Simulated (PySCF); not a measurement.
```xyz
12

F     1.6411    0.7491    1.3282
C     1.4648    0.3001    0.0496
C     0.3988   -0.8048    0.0431
F     0.3828   -1.3491   -1.2237
C    -0.9675   -0.3001    0.4150
C    -1.6567    0.5448   -0.3301
F    -2.8647    0.9874   -0.0241
F    -1.2623    1.0819   -1.4712
H     1.1600    1.1505   -0.5666
H     2.4218   -0.0992   -0.3004
H     0.6970   -1.6102    0.7248
H    -1.4139   -0.6512    1.3293
```

Geometry: GFN2-xTB.

Computed with PBE0/pcSseg-1, SCF density, gas phase, non-relativistic in PySCF.

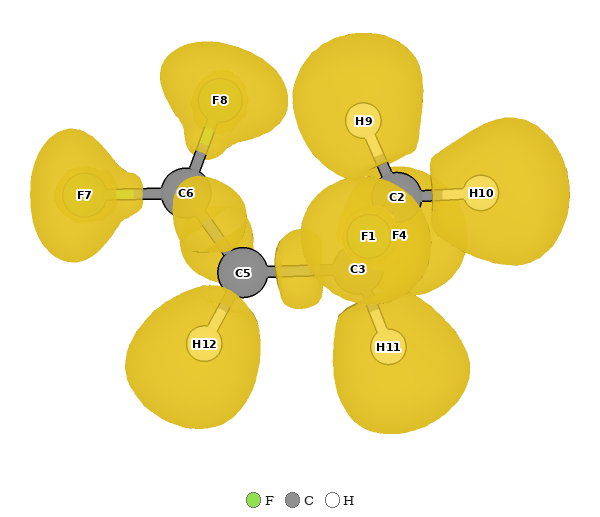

C₄H₄F₄. Isosurface of the electron localisation function at 0.75 (yellow), seen at a tilt. Core shells and regions of very low density are left out.

Question: Where are the electrons localised?

Answer: At this value the surface marks out three regions between bonded C–C atoms (shared pairs), four regions around hydrogen nuclei and four regions on F in which the atom's valence shell and bonds are merged.

Values along some short contacts:
C–C (1.32 Å): the ELF peaks at about 0.90 between the atoms (a short, multiple covalent bond). C–F (1.32 Å): the ELF peaks at about 0.85 between the atoms, as expected for a shared but strongly polarised pair.

Run time: the PBE0/pcSseg-1 NMR shielding run behind this (12 atoms in its input) took 19 s on one thread of Arm Neoverse V2, with a peak memory of 0.77 GiB. The host was shared with other jobs.
